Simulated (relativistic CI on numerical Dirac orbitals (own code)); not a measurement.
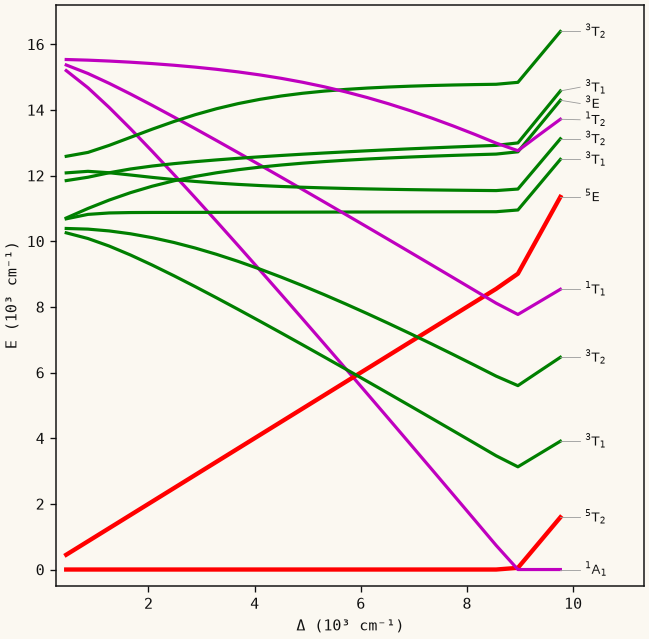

Energies of the terms of d⁴ in a tetrahedral field as Δ is swept, with B = 450 cm⁻¹, C = 2,140 cm⁻¹. Parametric ligand-field model of a d shell (Racah B and C, crystal field, no spin-orbit coupling), computed by exact diagonalisation. Parity subscripts are left off.

> Describe the ground state along the sweep.

The ground state changes: ⁵T₂ from Δ = 450 cm⁻¹, then ¹A₁ from Δ = 8,960 cm⁻¹. This is a change of spin, from S = 2.0 to S = 0.0, between Δ = 8,550 cm⁻¹ and Δ = 8,960 cm⁻¹. At Δ = 8,550 cm⁻¹ the lowest spin-allowed transitions from ⁵T₂ go to ⁵E at 8,550 cm⁻¹ (1170 nm).
